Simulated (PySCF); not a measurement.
**C₇H₈S: NMR shifts and electronic excitations in gas and solvents**

Aim: compute the NMR shifts and electronic excitations of C₇H₈S (`SCc1ccccc1`), and see what a dielectric continuum does where one was used.

Computed with PySCF 2.14.0, with density-fitted response routines of our own, on a single molecule, in the gas phase or a continuum. Atoms count from 0, in the outputs and in this text.

## (1) The molecule as given

16 atoms, charge 0, multiplicity 1; geometry from: GFN2-xTB. The atoms were then displaced at random by about 0.01 Å, so the start is not that level's minimum.

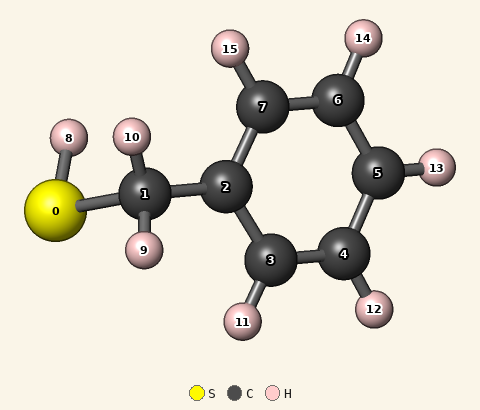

As it starts; sulfur yellow, carbon dark grey, hydrogen pink, atoms numbered.

## (2) Relaxing the molecule at PBE0-D3(BJ)/def2-SVP

What the job is given:

```
{"job": {"xc": "PBE0", "basis": "def2-SVP", "d3": "d3bj", "grid": 1, "shake": 0.01, "kind": "geom"}, "charge": 0, "multiplicity": 1}
S     -2.706270    -0.626810    -1.348280
C     -1.840500    -0.902010     0.229910
C     -0.474480    -0.335860     0.175870
C      0.603980    -1.033600    -0.442070
C      1.841580    -0.509150    -0.517760
C      2.104300     0.744920     0.042580
C      1.100590     1.447680     0.660380
C     -0.169210     0.923490     0.719790
H     -2.579150     0.726930    -1.328520
H     -1.828980    -1.984160     0.343950
H     -2.441420    -0.461380     1.039210
H      0.369190    -2.002230    -0.866080
H      2.605270    -1.047220    -1.002620
H      3.087640     1.157260     0.002370
H      1.285890     2.410030     1.089580
H     -0.977480     1.489740     1.212420
```

Run with:

```bash
OMP_NUM_THREADS=1 python probes_run.py task.json out
```

The driver reads the jobs from task.json and runs them one after another.

Output:

```text
step   0  E = -668.97797374  max force = 0.056099
step   1  E = -668.98416497  max force = 0.007731
step   2  E = -668.98441705  max force = 0.003090
step   3  E = -668.98437418  max force = 0.005511
step   4  E = -668.98452434  max force = 0.001064
step   5  E = -668.98456459  max force = 0.001069
step   6  E = -668.98460205  max force = 0.000802
step   7  E = -668.98463583  max force = 0.001100
step   8  E = -668.98463999  max force = 0.001095
step   9  E = -668.98466684  max force = 0.000229
step  10  E = -668.98468727  max force = 0.000530
step  11  E = -668.98471931  max force = 0.000677
step  12  E = -668.98474463  max force = 0.000518
step  13  E = -668.98475067  max force = 0.000229
optimisation converged
```

It took 2.8 min on 1 thread of Intel Xeon Platinum 8488C, shared host; peak memory 0.64 GiB.

Step by step: (the energy doesn't fall at every step)

```csv
step,energy from step 0 (eV),largest force component (eV/Å)
0,0.0000,2.8847
1,-0.1685,0.3975
2,-0.1753,0.1589
3,-0.1742,0.2834
4,-0.1783,0.0547
5,-0.1793,0.0550
6,-0.1804,0.0412
7,-0.1813,0.0566
8,-0.1814,0.0563
9,-0.1821,0.0118
10,-0.1827,0.0273
11,-0.1836,0.0348
12,-0.1842,0.0266
13,-0.1844,0.0118
```

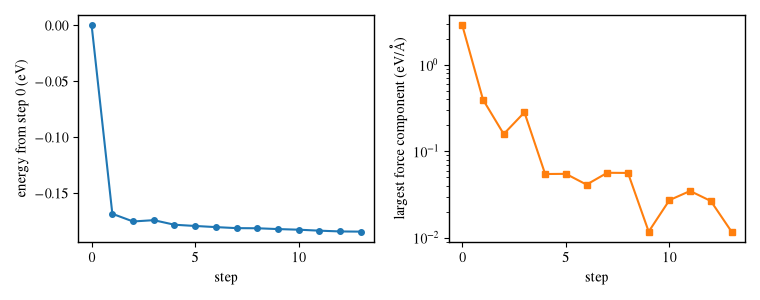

Energy and force, step by step.

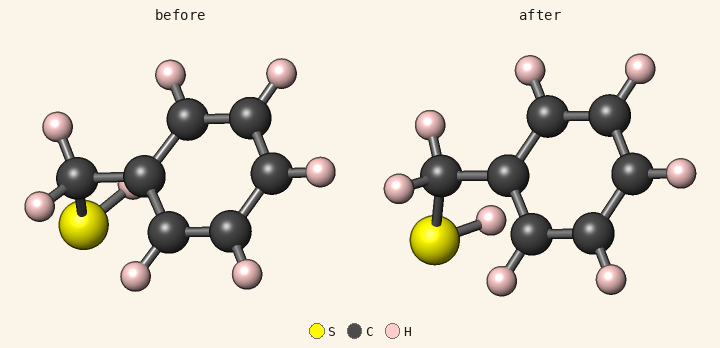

Before and after, at one scale.

Distances of close pairs at the start and the end, largest changes first:

```csv
bond,before (Å),after (Å),change (Å)
C3–C4,1.346,1.391,+0.045
C4–H12,1.053,1.093,+0.040
C5–H13,1.067,1.093,+0.025
C2–C3,1.425,1.401,-0.025
C6–H14,1.070,1.093,+0.023
C1–C2,1.480,1.502,+0.023
C6–C7,1.375,1.395,+0.020
C5–C6,1.372,1.392,+0.020
```

The end geometry stands in the next job.

```csv
at the end point,value
point group (found at 0.08 Å tolerance),C1
"rotational constants (GHz, main isotopes)","4.293, 0.998, 0.869"
dipole moment (D),1.35
```

## (3) NMR shieldings: PBE0/pcSseg-1 in chloroform

What the job is given:

```
{"job": {"kind": "nmr", "xc": "PBE0", "basis": "pcSseg-1", "solvent": "chloroform", "pop": true}, "charge": 0, "multiplicity": 1}
S     -2.684358    -0.987273    -1.405343
C     -1.895186    -0.775995     0.226812
C     -0.486591    -0.256272     0.176597
C      0.506658    -0.938406    -0.537934
C      1.812649    -0.460971    -0.566338
C      2.147665     0.711950     0.113211
C      1.166432     1.402344     0.819553
C     -0.142205     0.919550     0.849509
H     -2.493970     0.282312    -1.825472
H     -1.922525    -1.787449     0.663073
H     -2.521920    -0.135155     0.863749
H      0.239567    -1.843815    -1.089252
H      2.576891    -1.006227    -1.125528
H      3.173262     1.087674     0.087768
H      1.418088     2.323336     1.351024
H     -0.909846     1.463097     1.407828
```

Level: GIAO PBE0/pcSseg-1 NMR shielding, non-relativistic, IEF-PCM chloroform.

Output:

```text
coarse grid: 14192 points
cycle   1  E = -669.1575726063  dE =  1.140e+00  |g| = 3.180e-01  |ddm| = 3.888e+00
cycle   2  E = -669.1651478702  dE = -7.575e-03  |g| = 2.972e-01  |ddm| = 8.046e-01
cycle   3  E = -669.1884864760  dE = -2.334e-02  |g| = 3.711e-02  |ddm| = 3.251e-01
cycle   4  E = -669.1886445119  dE = -1.580e-04  |g| = 2.740e-02  |ddm| = 5.976e-02
cycle   5  E = -669.1888396797  dE = -1.952e-04  |g| = 6.370e-03  |ddm| = 3.172e-02
cycle   6  E = -669.1888503453  dE = -1.067e-05  |g| = 1.745e-03  |ddm| = 8.833e-03
cycle   7  E = -669.1888509906  dE = -6.453e-07  |g| = 3.876e-04  |ddm| = 1.948e-03
final grid: 133184 points
cycle   8  E = -669.2380321668  dE = -3.130e-05  |g| = 7.706e-03  |ddm| = 4.544e-02
cycle   9  E = -669.2380283488  dE =  3.818e-06  |g| = 8.671e-03  |ddm| = 1.809e-02
cycle  10  E = -669.2380480579  dE = -1.971e-05  |g| = 7.983e-04  |ddm| = 9.676e-03
cycle  11  E = -669.2380482151  dE = -1.573e-07  |g| = 2.367e-04  |ddm| = 9.662e-04
cycle  12  E = -669.2380482287  dE = -1.358e-08  |g| = 7.052e-05  |ddm| = 2.472e-04
cycle  13  E = -669.2380482299  dE = -1.161e-09  |g| = 2.568e-05  |ddm| = 8.215e-05
cycle  14  E = -669.2380482300  dE = -1.680e-10  |g| = 3.189e-06  |ddm| = 2.710e-05
converged SCF energy = -669.2380482300

GIAO shielding tensors (ppm)
atom      isotropic    diamagn.    paramagn.     s11        s22        s33       span
  0 S      545.274    1054.788    -509.513    382.000    515.718    738.104    356.104
  1 C      149.977     244.669     -94.693    130.676    149.103    170.150     39.474
  2 C       36.141     261.248    -225.107    -60.609     -1.077    170.110    230.719
  3 C       48.515     251.370    -202.855    -58.471     30.067    173.949    232.421
  4 C       49.767     253.670    -203.902    -61.370     34.829    175.843    237.212
  5 C       51.441     253.963    -202.522    -57.674     34.991    177.007    234.681
  6 C       50.647     253.808    -203.161    -58.787     35.731    174.998    233.785
  7 C       51.424     251.376    -199.952    -51.762     45.288    160.745    212.507
  8 H       29.126      28.855       0.271     22.548     28.211     36.618     14.070
  9 H       27.686      28.294      -0.608     23.758     25.882     33.418      9.660
 10 H       27.617      29.461      -1.845     21.188     27.525     34.137     12.949
 11 H       23.317      31.807      -8.489     19.343     21.469     29.140      9.797
 12 H       23.602      29.915      -6.313     20.148     24.036     26.622      6.475
 13 H       23.764      29.486      -5.721     20.476     24.623     26.194      5.718
 14 H       23.757      29.882      -6.125     20.336     24.461     26.475      6.140
 15 H       23.895      32.230      -8.334     20.272     23.104     28.309      8.037
```

Wall time 27 s (1 thread of Intel Xeon Platinum 8488C, shared host); peak memory 0.95 GiB.

Shifts follow as δ = σ(reference) − σ, with reference shieldings (ppm) from runs at the same level and on the same kind of geometry: ¹H TMS 31.25, ¹³C TMS 185.2, ³³S CS2 495. The references are single molecules in the same continuum. Atoms listed in one row are averaged.

```csv
atoms,environment,σ (ppm),δ (ppm)
C2,substituted aromatic carbon,36.1,149.0
"C3, C7",aromatic CH,50.0,135.2
"C4, C6",aromatic CH,50.2,135.0
C5,aromatic CH,51.4,133.7
C1,"sp3 CH2 bonded to S, on an aromatic ring",150.0,35.2
"H11, H15",hydrogen on an aromatic CH,23.61,7.64
"H12, H14",hydrogen on an aromatic CH,23.68,7.57
H13,hydrogen on an aromatic CH,23.76,7.48
"H9, H10","hydrogen on an sp3 CH2 bonded to S, on an aromatic ring",27.65,3.60
H8,hydrogen on a thiol sulfur,29.13,2.12
S0,thiol sulfur,545,-50
```

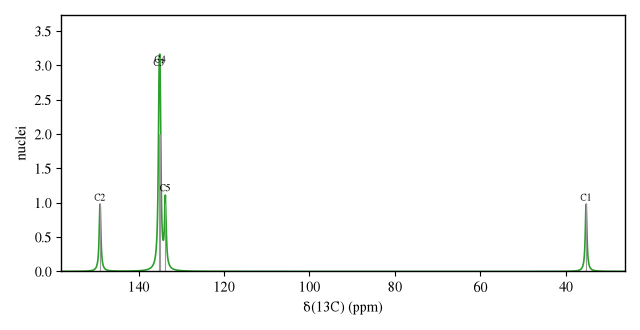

¹³C lines at the computed shifts, without couplings. Lines are broadened to a width of 0.46 ppm (Lorentzian).

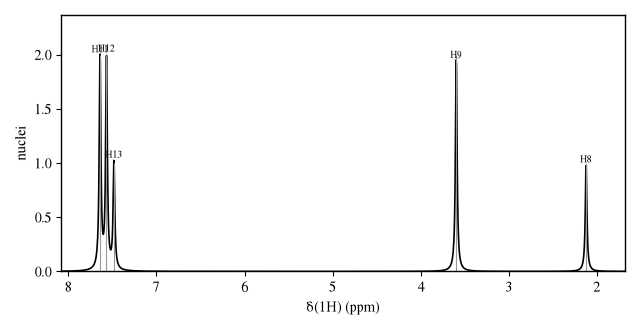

¹H lines at the computed shifts, without couplings. Lines are broadened to a width of 0.02 ppm (Lorentzian).

The run also stored atomic charges by several schemes (e):

```csv
atoms,Mulliken,IAO,Hirshfeld,ESP fit
S0,-0.17,-0.09,-0.08,-0.36
C1,-0.21,-0.34,-0.07,-0.28
C2,-0.31,-0.01,-0.01,0.10
"C3, C7",-0.02,-0.16,-0.06,-0.20
"C4, C6",-0.10,-0.15,-0.05,-0.16
C5,-0.09,-0.16,-0.06,-0.14
```

ESP fit charges:

S0 -0.36; C1 -0.28; C2 0.10; C3 -0.23; C4 -0.14; C5 -0.14; C6 -0.18; C7 -0.17; H8 0.25; H9 0.23; H10 0.13; H11 0.17; H12 0.15; H13 0.15; H14 0.16; H15 0.16

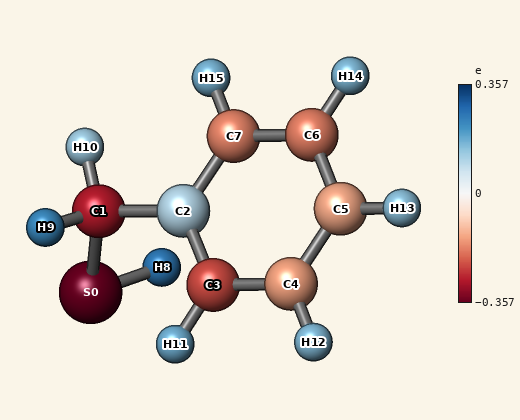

ESP fit charges, as colours on the atoms.

Mayer bond orders: S0–C1 1.01, C1–C2 1.03, C2–C3 1.37, C3–C4 1.46, C4–C5 1.41, C5–C6 1.44, C6–C7 1.43, C7–C2 1.42.

Ring of atoms C2, C3, C4, C5, C6, C7: NICS(0) -8.5, NICS(1) -11.3, NICS(1)zz -28.0 ppm (means of both faces).

## (4) Shielding tensors: PBE0/pcSseg-1 in tetrahydrofuran

Same as in step 3 but for these lines:

```diff
@@ -1,2 +1,2 @@
-{"job": {"kind": "nmr", "xc": "PBE0", "basis": "pcSseg-1", "solvent": "chloroform", "pop": true}, "charge": 0, "multiplicity": 1}
+{"job": {"kind": "nmr", "xc": "PBE0", "basis": "pcSseg-1", "solvent": "tetrahydrofuran", "pop": false}, "charge": 0, "multiplicity": 1}
 S     -2.684358    -0.987273    -1.405343
```

Method: GIAO PBE0/pcSseg-1 NMR shielding, non-relativistic, IEF-PCM tetrahydrofuran.

Output:

```text
coarse grid: 14192 points
cycle   1  E = -669.1588534906  dE =  1.139e+00  |g| = 3.162e-01  |ddm| = 3.887e+00
cycle   2  E = -669.1667416472  dE = -7.888e-03  |g| = 2.930e-01  |ddm| = 7.903e-01
cycle   3  E = -669.1894214956  dE = -2.268e-02  |g| = 3.660e-02  |ddm| = 3.175e-01
cycle   4  E = -669.1895776753  dE = -1.562e-04  |g| = 2.688e-02  |ddm| = 5.821e-02
cycle   5  E = -669.1897652048  dE = -1.875e-04  |g| = 6.128e-03  |ddm| = 3.072e-02
cycle   6  E = -669.1897750396  dE = -9.835e-06  |g| = 1.693e-03  |ddm| = 8.443e-03
final grid: 133184 points
cycle   7  E = -669.2389450025  dE = -3.092e-05  |g| = 8.466e-03  |ddm| = 4.548e-02
cycle   8  E = -669.2389393405  dE =  5.662e-06  |g| = 9.668e-03  |ddm| = 2.060e-02
cycle   9  E = -669.2389637866  dE = -2.445e-05  |g| = 1.311e-03  |ddm| = 1.127e-02
cycle  10  E = -669.2389642581  dE = -4.715e-07  |g| = 1.957e-04  |ddm| = 1.390e-03
cycle  11  E = -669.2389642677  dE = -9.562e-09  |g| = 4.871e-05  |ddm| = 2.035e-04
cycle  12  E = -669.2389642681  dE = -4.718e-10  |g| = 2.321e-05  |ddm| = 6.052e-05
converged SCF energy = -669.2389642681

GIAO shielding tensors (ppm)
atom      isotropic    diamagn.    paramagn.     s11        s22        s33       span
  0 S      547.715    1054.848    -507.133    384.833    517.186    741.127    356.295
  1 C      150.123     244.690     -94.567    130.831    149.299    170.240     39.410
  2 C       36.000     261.231    -225.231    -60.768     -1.359    170.126    230.894
  3 C       48.560     251.367    -202.808    -58.438     30.097    174.020    232.459
  4 C       49.764     253.652    -203.889    -61.356     34.633    176.014    237.371
  5 C       51.421     253.959    -202.538    -57.685     34.752    177.196    234.881
  6 C       50.564     253.814    -203.250    -58.895     35.403    175.184    234.079
  7 C       51.275     251.300    -200.025    -51.897     44.681    161.041    212.938
  8 H       29.059      28.807       0.251     22.470     28.111     36.594     14.124
  9 H       27.668      28.266      -0.598     23.729     25.860     33.416      9.687
 10 H       27.588      29.424      -1.836     21.146     27.488     34.131     12.985
 11 H       23.308      31.814      -8.506     19.330     21.464     29.131      9.801
 12 H       23.578      29.906      -6.328     20.114     24.024     26.596      6.482
 13 H       23.738      29.483      -5.745     20.441     24.611     26.162      5.721
 14 H       23.727      29.873      -6.146     20.300     24.441     26.440      6.140
 15 H       23.855      32.195      -8.340     20.213     23.079     28.273      8.060
```

Wall time 24 s (1 thread of Intel Xeon Platinum 8488C, shared host); peak memory 0.98 GiB.

This run: δ C2 149.3, C3 135.4, C4 135.1, C5 133.9, H11 7.66, H12 7.59 ppm (means over like atoms).

## (5) NMR shieldings: WP04/pcSseg-1 in chloroform

Same as in step 4 but for these lines:

```diff
@@ -1,2 +1,2 @@
-{"job": {"kind": "nmr", "xc": "PBE0", "basis": "pcSseg-1", "solvent": "tetrahydrofuran", "pop": false}, "charge": 0, "multiplicity": 1}
+{"job": {"kind": "nmr", "xc": "WP04", "basis": "pcSseg-1", "solvent": "chloroform", "pop": false}, "charge": 0, "multiplicity": 1}
 S     -2.684358    -0.987273    -1.405343
```

With the program's defaults for keys left out, this is: GIAO WP04/pcSseg-1 NMR shielding, non-relativistic, IEF-PCM chloroform.

Output:

```text
coarse grid: 14192 points
cycle   1  E = -680.2320825012  dE =  9.498e-01  |g| = 5.859e-01  |ddm| = 4.040e+00
cycle   2  E = -680.2269890147  dE =  5.093e-03  |g| = 6.044e-01  |ddm| = 1.407e+00
cycle   3  E = -680.3241710273  dE = -9.718e-02  |g| = 5.591e-02  |ddm| = 6.964e-01
cycle   4  E = -680.3248051025  dE = -6.341e-04  |g| = 2.059e-02  |ddm| = 8.419e-02
cycle   5  E = -680.3248777143  dE = -7.261e-05  |g| = 1.139e-02  |ddm| = 2.966e-02
cycle   6  E = -680.3249114393  dE = -3.372e-05  |g| = 3.379e-03  |ddm| = 1.272e-02
cycle   7  E = -680.3249144367  dE = -2.997e-06  |g| = 5.500e-04  |ddm| = 3.751e-03
final grid: 133184 points
cycle   8  E = -680.3963686042  dE = -5.338e-05  |g| = 6.834e-03  |ddm| = 5.789e-02
cycle   9  E = -680.3963639003  dE =  4.704e-06  |g| = 8.038e-03  |ddm| = 1.614e-02
cycle  10  E = -680.3963815116  dE = -1.761e-05  |g| = 6.759e-04  |ddm| = 9.054e-03
cycle  11  E = -680.3963816044  dE = -9.282e-08  |g| = 3.205e-04  |ddm| = 9.523e-04
cycle  12  E = -680.3963816286  dE = -2.423e-08  |g| = 1.008e-04  |ddm| = 3.275e-04
cycle  13  E = -680.3963816310  dE = -2.377e-09  |g| = 3.773e-05  |ddm| = 1.227e-04
cycle  14  E = -680.3963816314  dE = -3.577e-10  |g| = 8.864e-06  |ddm| = 3.906e-05
converged SCF energy = -680.3963816314

GIAO shielding tensors (ppm)
atom      isotropic    diamagn.    paramagn.     s11        s22        s33       span
  0 S      480.164    1058.315    -578.151    307.659    446.041    686.791    379.133
  1 C      134.625     247.269    -112.644    114.911    135.486    153.479     38.568
  2 C       23.959     261.472    -237.513    -71.640    -12.102    155.620    227.260
  3 C       36.928     253.213    -216.285    -70.230     20.228    160.785    231.015
  4 C       38.606     254.657    -216.052    -72.251     25.354    162.714    234.965
  5 C       39.934     254.362    -214.428    -69.003     25.073    163.732    232.734
  6 C       39.345     254.662    -215.316    -70.073     26.057    162.051    232.124
  7 C       39.706     253.241    -213.535    -63.952     33.859    149.212    213.164
  8 H       29.835      29.984      -0.149     23.483     29.157     36.865     13.382
  9 H       28.137      28.779      -0.642     24.564     26.455     33.393      8.829
 10 H       27.986      30.035      -2.049     22.020     27.970     33.968     11.948
 11 H       23.982      32.992      -9.010     20.155     22.044     29.749      9.594
 12 H       24.271      30.402      -6.132     20.942     24.499     27.371      6.428
 13 H       24.395      29.679      -5.284     21.199     24.988     26.996      5.797
 14 H       24.398      30.320      -5.922     21.097     24.856     27.240      6.143
 15 H       24.516      33.333      -8.817     20.950     23.575     29.023      8.073
```

Wall time 26 s (1 thread of Intel Xeon Platinum 8488C, shared host); peak memory 0.98 GiB.

In short: δ C2 149.2, C3 134.8, C4 134.1, C5 133.2, H11 7.30, H12 7.21 ppm (means over like atoms).

## (6) Nuclear shieldings: wB97X-D/pcSseg-1 in chloroform

Same as in step 5 but for these lines:

```diff
@@ -1,2 +1,2 @@
-{"job": {"kind": "nmr", "xc": "WP04", "basis": "pcSseg-1", "solvent": "chloroform", "pop": false}, "charge": 0, "multiplicity": 1}
+{"job": {"kind": "nmr", "xc": "wB97X-D", "basis": "pcSseg-1", "solvent": "chloroform", "pop": false}, "charge": 0, "multiplicity": 1}
 S     -2.684358    -0.987273    -1.405343
```

Level: GIAO wB97X-D/pcSseg-1 NMR shielding, non-relativistic, IEF-PCM chloroform.

Output:

```text
coarse grid: 14192 points
cycle   1  E = -669.5230299915  dE =  1.446e+00  |g| = 2.876e-01  |ddm| = 3.840e+00
cycle   2  E = -669.5455839647  dE = -2.255e-02  |g| = 1.799e-01  |ddm| = 6.540e-01
cycle   3  E = -669.5528707575  dE = -7.287e-03  |g| = 4.794e-02  |ddm| = 1.967e-01
cycle   4  E = -669.5534562624  dE = -5.855e-04  |g| = 1.774e-02  |ddm| = 7.409e-02
cycle   5  E = -669.5535404277  dE = -8.417e-05  |g| = 4.158e-03  |ddm| = 2.437e-02
cycle   6  E = -669.5535454183  dE = -4.991e-06  |g| = 1.251e-03  |ddm| = 6.369e-03
final grid: 133184 points
cycle   7  E = -669.6051837853  dE = -2.548e-04  |g| = 4.878e-03  |ddm| = 5.673e-02
cycle   8  E = -669.6051875981  dE = -3.813e-06  |g| = 3.052e-03  |ddm| = 9.782e-03
cycle   9  E = -669.6051894992  dE = -1.901e-06  |g| = 9.931e-04  |ddm| = 3.707e-03
cycle  10  E = -669.6051897746  dE = -2.754e-07  |g| = 2.708e-04  |ddm| = 1.347e-03
cycle  11  E = -669.6051897936  dE = -1.901e-08  |g| = 6.266e-05  |ddm| = 3.780e-04
cycle  12  E = -669.6051897948  dE = -1.287e-09  |g| = 1.604e-05  |ddm| = 1.272e-04
cycle  13  E = -669.6051897950  dE = -1.362e-10  |g| = 6.119e-06  |ddm| = 5.361e-05
converged SCF energy = -669.6051897950

GIAO shielding tensors (ppm)
atom      isotropic    diamagn.    paramagn.     s11        s22        s33       span
  0 S      546.195    1054.984    -508.789    375.755    516.061    746.770    371.016
  1 C      151.224     244.838     -93.614    132.517    150.171    170.984     38.466
  2 C       34.873     261.611    -226.738    -64.663     -1.047    170.329    234.991
  3 C       47.553     252.270    -204.717    -61.361     30.064    173.956    235.316
  4 C       48.703     254.202    -205.499    -64.629     34.347    176.390    241.020
  5 C       50.412     254.587    -204.175    -60.893     34.686    177.442    238.334
  6 C       49.567     254.406    -204.839    -62.168     35.243    175.627    237.794
  7 C       50.334     252.365    -202.031    -55.072     44.871    161.202    216.274
  8 H       29.267      29.134       0.133     22.638     28.347     36.816     14.177
  9 H       27.895      28.476      -0.581     24.002     26.048     33.635      9.633
 10 H       27.797      29.624      -1.827     21.379     27.713     34.298     12.918
 11 H       23.418      31.960      -8.541     19.456     21.553     29.247      9.791
 12 H       23.702      29.956      -6.253     20.277     24.102     26.728      6.452
 13 H       23.863      29.469      -5.606     20.602     24.685     26.303      5.700
 14 H       23.855      29.930      -6.075     20.470     24.515     26.579      6.109
 15 H       23.988      32.388      -8.399     20.376     23.158     28.430      8.054
```

Run time: 35 s. Hardware: 1 thread of Intel Xeon Platinum 8488C, shared host; peak memory 1 GiB.

Key values: δ C2 150.4, C3 136.3, C4 136.1, C5 134.9, H11 7.66, H12 7.58 ppm (means over like atoms).

(Part 1 of 2 ends here.)
